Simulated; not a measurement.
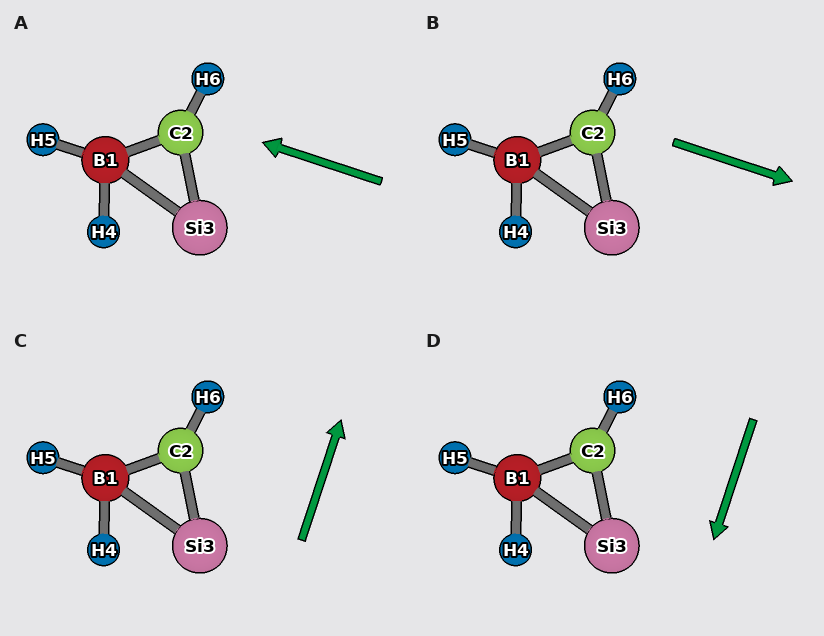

The same molecule four times, each with an arrow. The computed structure is the end point of a PBE-D4/def2-SVP optimisation. No frequency run is at hand to confirm it as a minimum. Properties computed with RKS PBE-D4/def2-SVP.

Which arrow points along the dipole moment, from the negative to the positive end?

B. The dipole moment is 0.39 D; it points from the side of H5 to the side of Si3 (the outermost atoms at the two ends).

Run time: the run behind this (6 atoms in its input) needed 33 s of wall time on 2 threads of Arm Neoverse V1. The host was shared, so the time is rough. The program was a development build.
